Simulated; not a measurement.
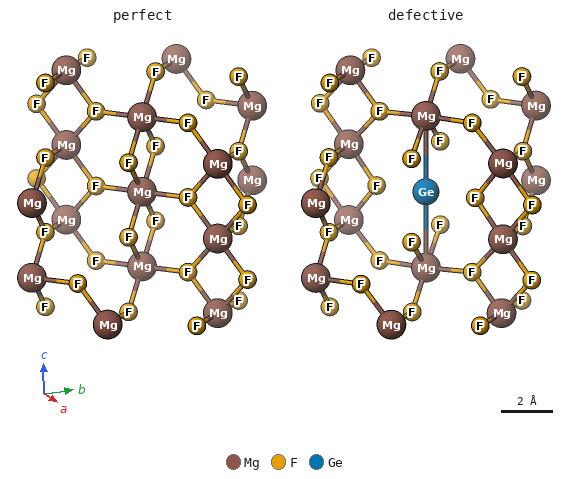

Left: perfect MgF2. Right: the same region with one point defect, after relaxing the atoms in a supercell of 72 sites. Style: ball-and-stick. Shown: the atoms within 6.0 Å of one point, in a slice 4.2 Å thick across the line of sight, slightly off an axis.

These are results of DFT, PBEsol, PAW, plane waves, not measurements. (plane-wave cutoff 420 eV; k-point mesh 1 × 1 × 1; mesh shifted by (0.25, 0.25, 0.25); no spin polarisation) Fermi-Dirac smearing of 0.01 eV. The axes drawn are those of the host's conventional cell.

Question: Which defect is it?

Answer: A magnesium atom is replaced by germanium.

The charge state of the cell is 0.

Question: How does the lattice respond?

Answer: In the host the Mg atom has 6 F at 1.99 to 2.00 Å; the Ge atom ends with 6 F at 2.14 to 2.19 Å. Of the host's atoms, a fluorine atom moves furthest from its site, by 0.20 Å.

Time and hardware: the PBEsol relaxation behind this (72 atoms in its input) took 3.2 s (wall time) on one NVIDIA GB200 GPU, with 8 threads of Arm Neoverse V2. The machine was shared with other jobs. The program was a development build.
